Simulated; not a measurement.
# Layer-resolved density of states of blue phosphorene under 2H-WSSe

The density of states of blue phosphorene under 2H-WSSe, projected onto the atoms of each layer (PBEsol-D3(BJ), 90 × 90 k-points in the plane). Symbols along the top name the layers, the dashed line is the valence edge. The brightest or darkest 1 % of values share one colour.

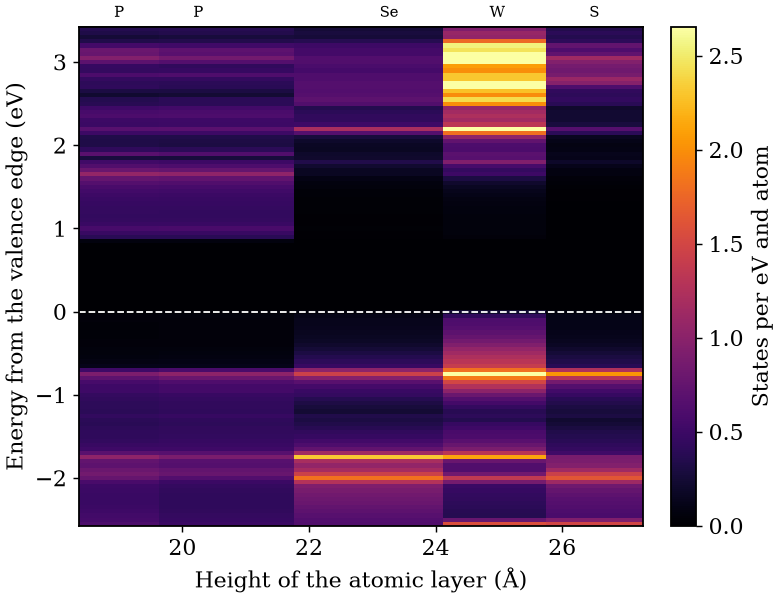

The lower sheet, blue phosphorene, has hardly any states from −0.6 to 0.9 eV, the upper one, 2H-WSSe, from −0.1 to 1.6 eV. Both edges of 2H-WSSe lie higher, so electrons come to rest in blue phosphorene and holes in 2H-WSSe: a staggered (type-II) alignment. Spin–orbit coupling is left out. Both sheets share one cell in the plane, so at least one of them is strained.

Unless a measurement is named, the values are calculated.

Measured cost: 5.3 min on 4 threads of Arm Neoverse V2, shared host (SCF, bands and DOS, PBEsol-D3(BJ), P2WSeS, 5 atoms, k-mesh 90×90×1, cutoff 420 eV).
